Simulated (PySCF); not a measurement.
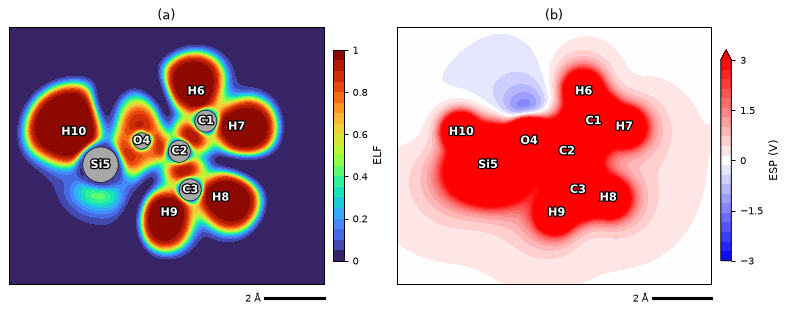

Figure. C3H7OSi (SMILES [CH2]C(=C)O[SiH3]) (doublet). (a) ELF; (b) electrostatic potential on the plane of atoms C2, C1 and H7. Grey discs cover the atomic cores in the ELF map.

Geometry: GFN2-xTB.

Method: UKS B3LYP, pcH-1 on C H O Si, non-relativistic, mean-field spin-orbit, GIAO (PySCF 2.14.0, density-fitted response routines).

```xyz
12

C    -1.7754    0.7974    0.7047
C    -0.7253    0.0796    0.1684
C    -0.8809   -1.1644   -0.4000
O     0.4917    0.6725    0.2303
Si    1.9862    0.2544   -0.2427
H    -1.6062    1.7649    1.1377
H    -2.7716    0.4007    0.6969
H    -1.8501   -1.6217   -0.4420
H    -0.0444   -1.6976   -0.8089
H     2.7068    1.4384    0.1954
H     2.4280   -0.9720    0.4265
H     2.0425    0.0470   -1.6923
```

> Describe what can be read from this map.

The plane passes through C, O, Si and H nuclei. C–O (1.36 Å): the ELF peaks at about 0.90 between the atoms; a shared but strongly polarised pair. C–C (1.38 Å): the ELF peaks at about 0.95 between the atoms: localised, covalent bonding. Si–O (1.62 Å): the ELF peaks at about 0.85 between the atoms, as expected for a short, strongly polar bond. C–H (1.07 Å): the ELF climbs to about 1 towards the hydrogen, as it does in any bond to H; an ordinary covalent bond to hydrogen. Si–H (1.45 Å): the ELF climbs to about 1 towards the hydrogen. The ELF also peaks beside O4, away from the bonds: non-bonding electrons, paired or unpaired. Outside the dense part of the molecule the potential is most negative (−1.4 V) near O4.

Cost: the PySCF run behind this (12 atoms in its input) needed 30 s of wall time on one thread of Arm Neoverse V1, with a peak memory of 0.79 GiB. The host was shared with other jobs.
